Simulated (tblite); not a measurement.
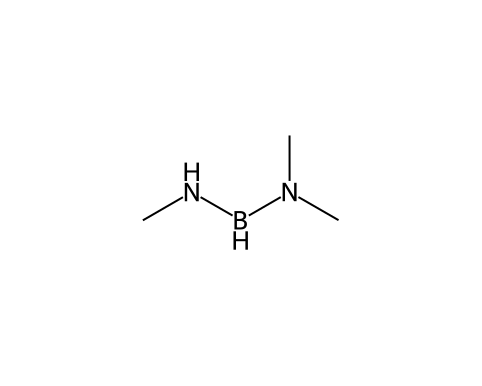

(Drawn from a calculation with tblite.)

2D structure.

### Give its SMILES.

CNBN(C)C

### What is the molecular formula?

C3H11BN2.

The GFN2-xTB harmonic vibrations run behind this (17 atoms in its input) took 0.46 s of wall time on one thread of Arm Neoverse V1, with a peak memory of 0.18 GiB. The host was shared, so the time is rough.
